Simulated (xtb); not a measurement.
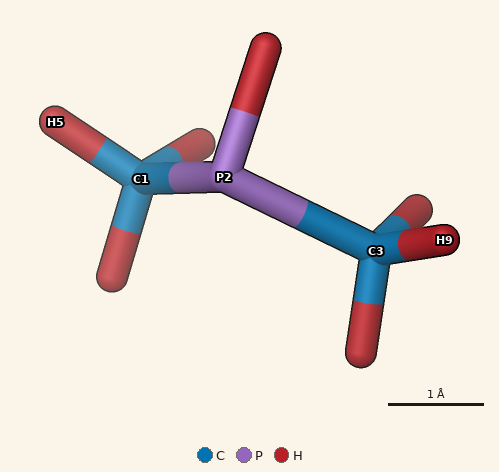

Figure 1. The structure (stick view, seen at a tilt; atoms are numbered from 1 in the order of the input). Bond lengths as drawn: C–H 1.09 Å, C–P 1.84 Å and H–P 1.42 Å.

## C2H7P: energy and gradient calculation

The run: energy and gradient calculation of C2H7P (dimethylphosphine). Method and program: GFN2-xTB (xtb 6.7.1).

The geometry comes from this level: PBE0-D4/def2-TZVP.

## The input (coord)
```
$coord angs
    -0.9398900     0.5627500    -0.9122300  C
     0.6417400     0.8519900    -0.0100900  P
     0.6498500    -0.6107200     1.1121800  C
    -1.0452100    -0.4617700    -1.2747200  H
    -1.0034900     1.2488700    -1.7590000  H
    -1.7735500     0.7870800    -0.2430200  H
     1.5091000     0.3168400    -1.0014300  H
    -0.0908000    -0.4549000     1.8997700  H
     1.6274400    -0.6932000     1.5910800  H
     0.4248200    -1.5469500     0.5974300  H
$end
```

## File .CHRG
```
0
```

## File .UHF
```
0
```

Command:
```bash
xtb coord --gfn 2 --grad > xtb.out 2> xtb.err
```

## The program's output
```
* xtb version 6.7.1
   ID    Z sym.   atoms
    1    6 C      1, 3
    2   15 P      2
    3    1 H      4-10

           -------------------------------------------------
          |                Calculation Setup                |
           -------------------------------------------------

          program call               : xtb coord --gfn 2 --grad
          coordinate file            : coord
          omp threads                :                     1

           -------------------------------------------------
          |                 G F N 2 - x T B                 |
           -------------------------------------------------

      * Hamiltonian:
        H0-scaling (s, p, d)           1.850000    2.230000    2.230000
        zeta-weighting                 0.500000
      * Dispersion:
        s8                             2.700000
        a1                             0.520000
        a2                             5.000000
        s9                             5.000000
      * Repulsion:
        kExp                           1.500000    1.000000
        rExp                           1.000000
      * Coulomb:
        alpha                          2.000000
        third order                    shell-resolved
        anisotropic                    true
        a3                             3.000000
        a5                             4.000000
        cn-shift                       1.200000
        cn-exp                         4.000000
        max-rad                        5.000000

          ...................................................
          :                      SETUP                      :
          :.................................................:
          :  # basis functions                  25          :
          :  # atomic orbitals                  24          :
          :  # shells                           14          :
          :  # electrons                        20          :
          :  max. iterations                   250          :
          :  Hamiltonian                  GFN2-xTB          :
          :  restarted?                      false          :
          :  GBSA solvation                  false          :
          :  PC potential                    false          :
          :  electronic temp.          300.0000000     K    :
          :  accuracy                    1.0000000          :
          :  -> integral cutoff          0.2500000E+02      :
          :  -> integral neglect         0.1000000E-07      :
          :  -> SCF convergence          0.1000000E-05 Eh   :
          :  -> wf. convergence          0.1000000E-03 e    :
          :  Broyden damping             0.4000000          :
          :  net charge                          0          :
          :  unpaired electrons                  0          :
          ...................................................

 iter      E             dE          RMSdq      gap      omega  full diag
   1    -10.4557485 -0.104557E+02  0.370E+00    5.52       0.0  T
   2    -10.4804079 -0.246593E-01  0.237E+00    5.63       1.0  T
   3    -10.4809640 -0.556091E-03  0.108E+00    5.63       1.0  T
   4    -10.4810463 -0.823105E-04  0.172E-01    5.66       1.0  T
   5    -10.4810593 -0.129744E-04  0.523E-02    5.66       1.0  T
   6    -10.4810594 -0.151481E-06  0.194E-02    5.66       1.6  T
   7    -10.4810595 -0.718550E-07  0.254E-03    5.66      12.5  T
   8    -10.4810595 -0.727680E-08  0.882E-04    5.66      35.9  T
   9    -10.4810595  0.792379E-10  0.368E-04    5.66      86.0  T

   *** convergence criteria satisfied after 9 iterations ***

         #    Occupation            Energy/Eh            Energy/eV
      -------------------------------------------------------------
         1        2.0000           -0.6533455             -17.7784
       ...           ...                  ...                  ...
         4        2.0000           -0.4956384             -13.4870
         5        2.0000           -0.4907758             -13.3547
         6        2.0000           -0.4801461             -13.0654
         7        2.0000           -0.4763638             -12.9625
         8        2.0000           -0.4388772             -11.9425
         9        2.0000           -0.4355969             -11.8532
        10        2.0000           -0.3777468             -10.2790 (HOMO)
        11                         -0.1697472              -4.6191 (LUMO)
        12                         -0.1538108              -4.1854
        13                          0.0235465               0.6407
        14                          0.0409983               1.1156
        15                          0.0640243               1.7422
       ...                                ...                  ...
        24                          0.8746076              23.7993
      -------------------------------------------------------------
                  HL-Gap            0.2079996 Eh            5.6600 eV
             Fermi-level           -0.2737470 Eh           -7.4490 eV

 SCC (total)                   0 d,  0 h,  0 min,  0.006 sec
 SCC setup                      ...        0 min,  0.000 sec (  2.045%)
 Dispersion                     ...        0 min,  0.000 sec (  1.066%)
 classical contributions        ...        0 min,  0.000 sec (  0.461%)
 integral evaluation            ...        0 min,  0.001 sec ( 15.321%)
 iterations                     ...        0 min,  0.003 sec ( 50.154%)
 molecular gradient             ...        0 min,  0.002 sec ( 28.119%)
 printout                       ...        0 min,  0.000 sec (  2.440%)

         :::::::::::::::::::::::::::::::::::::::::::::::::::::
         ::                     SUMMARY                     ::
         :::::::::::::::::::::::::::::::::::::::::::::::::::::
         :: total energy             -10.353486748692 Eh    ::
         :: gradient norm              0.015051141915 Eh/a0 ::
         :: HOMO-LUMO gap              5.659956320441 eV    ::
         ::.................................................::
         :: SCC energy               -10.481057795616 Eh    ::
         :: -> isotropic ES            0.002861141694 Eh    ::
         :: -> anisotropic ES          0.002468265558 Eh    ::
         :: -> anisotropic XC          0.007499333151 Eh    ::
         :: -> dispersion             -0.004469760572 Eh    ::
         :: repulsion energy           0.127571046924 Eh    ::
         :: add. restraining           0.000000000000 Eh    ::
         :: total charge              -0.000000000000 e     ::
         :::::::::::::::::::::::::::::::::::::::::::::::::::::

           -------------------------------------------------
          |                Property Printout                |
           -------------------------------------------------

    * Orbital Energies and Occupations

         #    Occupation            Energy/Eh            Energy/eV
      -------------------------------------------------------------
         1        2.0000           -0.6533455             -17.7784
         2        2.0000           -0.5902481             -16.0615
         3        2.0000           -0.5733066             -15.6005
         4        2.0000           -0.4956384             -13.4870
         5        2.0000           -0.4907758             -13.3547
         6        2.0000           -0.4801461             -13.0654
         7        2.0000           -0.4763638             -12.9625
         8        2.0000           -0.4388772             -11.9425
         9        2.0000           -0.4355969             -11.8532
        10        2.0000           -0.3777468             -10.2790 (HOMO)
        11                         -0.1697472              -4.6191 (LUMO)
        12                         -0.1538108              -4.1854
        13                          0.0235465               0.6407
        14                          0.0409983               1.1156
        15                          0.0640243               1.7422
        16                          0.1498461               4.0775
        17                          0.1680001               4.5715
        18                          0.1791178               4.8740
        19                          0.1902682               5.1775
        20                          0.1981229               5.3912
        21                          0.2244069               6.1064
       ...                                ...                  ...
        24                          0.8746076              23.7993
      -------------------------------------------------------------
                  HL-Gap            0.2079996 Eh            5.6600 eV
             Fermi-level           -0.2737470 Eh           -7.4490 eV

     #   Z          covCN         q      C6AA      α(0)
     1   6 C        3.698    -0.097    22.521     6.787
     2  15 P        2.832    -0.111   165.444    23.119
     3   6 C        3.698    -0.097    22.521     6.787
     4   1 H        0.925     0.050     2.320     2.382
     5   1 H        0.926     0.048     2.350     2.397
     6   1 H        0.926     0.047     2.357     2.401
     7   1 H        0.975     0.015     2.802     2.616
     8   1 H        0.926     0.047     2.357     2.401
     9   1 H        0.926     0.048     2.350     2.397
    10   1 H        0.925     0.050     2.320     2.382

 Mol. C6AA /au·bohr⁶  :       1093.443988
 Mol. C8AA /au·bohr⁸  :      33726.642575
 Mol. α(0) /au        :         53.669873

Wiberg/Mayer (AO) data.
largest (>0.10) Wiberg bond orders for each atom

 ---------------------------------------------------------------------------
     #   Z sym  total        # sym  WBO       # sym  WBO       # sym  WBO
 ---------------------------------------------------------------------------
     1   6 C    3.995 --     2 P    1.070     5 H    0.968     6 H    0.965
                             4 H    0.964
     2  15 P    3.266 --     1 C    1.070     3 C    1.070     7 H    0.970
     3   6 C    3.995 --     2 P    1.070     9 H    0.968     8 H    0.965
                            10 H    0.964
     4   1 H    0.998 --     1 C    0.964
     5   1 H    0.998 --     1 C    0.968
     6   1 H    0.998 --     1 C    0.965
     7   1 H    1.000 --     2 P    0.970
     8   1 H    0.998 --     3 C    0.965
     9   1 H    0.998 --     3 C    0.968
    10   1 H    0.998 --     3 C    0.964
 ---------------------------------------------------------------------------

Topologies differ in total number of bonds
Writing topology from bond orders to xtbtopo.mol

molecular dipole:
                 x           y           z       tot (Debye)
 q only:       -0.207      -0.271       0.005
   full:       -0.333      -0.633      -0.106       1.838
molecular quadrupole (traceless):
                xx          xy          yy          xz          yz          zz
 q only:        0.038      -0.802      -0.646       0.664      -0.600       0.607
  q+dip:        0.293      -1.895      -1.719       0.321      -0.726       1.427
   full:        0.638      -2.065      -2.272       0.339      -1.199       1.633

           -------------------------------------------------
          | TOTAL ENERGY              -10.353486748692 Eh   |
          | GRADIENT NORM               0.015051141915 Eh/α |
          | HOMO-LUMO GAP               5.659956320441 eV   |
           -------------------------------------------------

------------------------------------------------------------------------
------------------------------------------------------------------------
 total:
 *  cpu-time:     0 d,  0 h,  0 min,  0.024 sec
 * ratio c/w:     1.000 speedup
 SCF:
 *  cpu-time:     0 d,  0 h,  0 min,  0.006 sec
 * ratio c/w:     1.000 speedup
```

## Standard error
```
normal termination of xtb
```

## Results in brief

```tsv
quantity	value
outcome	converged
electrons treated	20
total energy	−10.353487 hartree
dispersion energy	−0.004470 hartree
basis functions	25
largest force	0.460 eV/Å
HOMO	−10.28 eV
LUMO	−4.62 eV
dipole moment	1.84 D
hardware	1 thread of AMD EPYC (Zen 3), 176 GiB of memory available, shared host
peak memory	0.071 GiB
```
